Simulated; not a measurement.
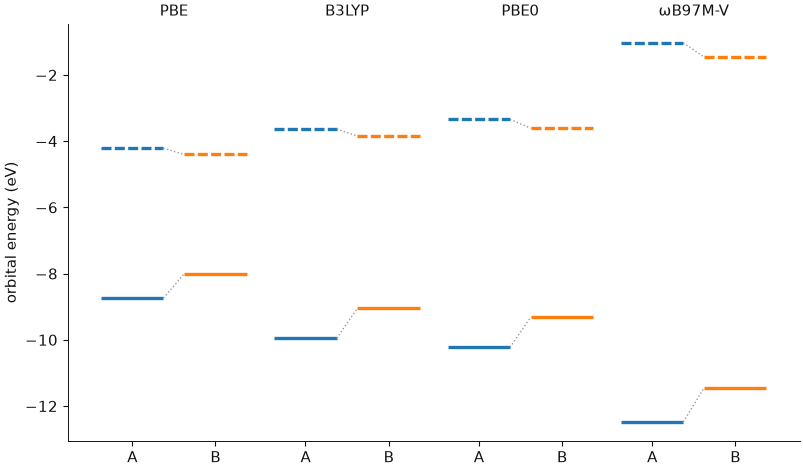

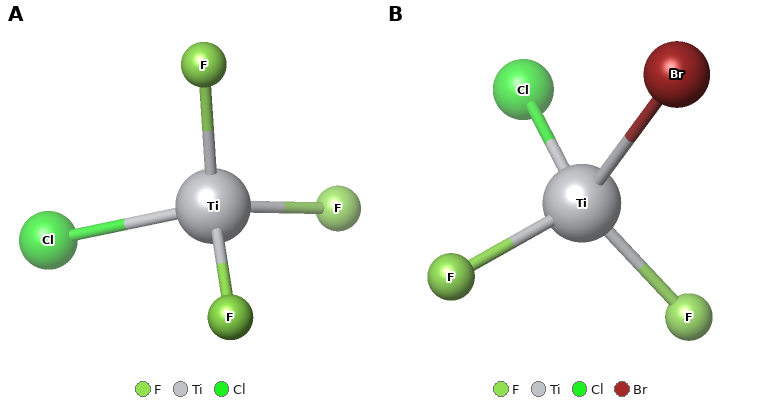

One change: A, TiClF₃ (SMILES [F][Ti]([F])([F])[Cl]), becomes B, TiBrClF₂ (SMILES [F][Ti]([F])([Cl])[Br]). F on Ti is replaced by Br. HOMO (solid) and LUMO (dashed) computed in def2-TZVPP at PBE0-D4/def2-TZVP geometries, both minima by their frequencies, gas phase.

Question: What does the change do to HOMO and LUMO?

Answer: PBE: the HOMO rises by 0.73 eV, the LUMO falls by 0.19 eV, and the separation goes from 4.53 to 3.60 eV. B3LYP: the HOMO rises by 0.91 eV, the LUMO falls by 0.21 eV, and the separation goes from 6.32 to 5.20 eV. PBE0: the HOMO rises by 0.92 eV, the LUMO falls by 0.27 eV, and the separation goes from 6.89 to 5.70 eV. ωB97M-V: the HOMO rises by 1.03 eV, the LUMO falls by 0.43 eV, and the separation goes from 11.45 to 9.99 eV.

Question: Do the functionals agree on the effect?

Answer: They agree on the direction for both levels; the HOMO shift lies between 0.73 and 1.03 eV and the LUMO shift between −0.43 and −0.19 eV, while the separations themselves differ by up to 6.9 eV between functionals.
